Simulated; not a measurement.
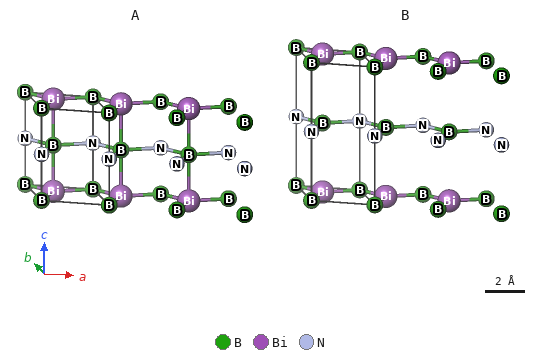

Two geometries of a crystal of BiB₂N (a generated structure, set up in P-6m2), drawn at one scale. One is the start of a relaxation, the other its converged end. The picture is a ball-and-stick view of the cell of the calculation, repeated 3 × 1 × 1 with one cell outlined, seen slightly off an axis.

Computed with an electronic-structure code, DFT PBEsol, scalar-relativistic, plane waves, PAW. (plane-wave cutoff 420 eV; k-point mesh 15 × 15 × 6; occupations fermi dirac; smearing width 0.15 eV; no spin polarisation; cell and atoms relaxed; force threshold 0.001 eV/Å; at most 60 steps)

Which geometry has the lower energy?

Structure A is the relaxed one. Case: cell and atoms relaxed tightly for response. The atoms keep their places relative to the cell (all moves are under 0.005 Å). The drawn cell changes as follows: a = b 3.441 → 3.681 Å (+7.0 %), c 7.379 → 4.936 Å (−33.1 %); the volume changes by −23.5 %. Near-neighbour distances that change, for instance: B–Bi 3.689 → 2.468 Å, B–N 1.987 → 2.125 Å, B–Bi 1.987 → 2.125 Å. New bonds form: B–Bi (3.69 → 2.47 Å). The space group stays P-6m2 (No. 187). The energy falls by 83.3 meV per atom in 21 accepted moves (26 points after the start). All forces vanish by symmetry, so only the cell relaxes. Pressure: 0.27 GPa at the start and 0.00 GPa at the end. The line search rejected the trial step at point 19 of the run. The SCF was repeated 4 times at an unchanged geometry on a basis and grid sized afresh for the cell, which shifted the energy by 1.0 meV per atom at most.

Timing: the PBEsol cell relaxation behind this (4 atoms in its input) took 4.7 min (wall time) on one thread (processor not recorded). The program was a development build.
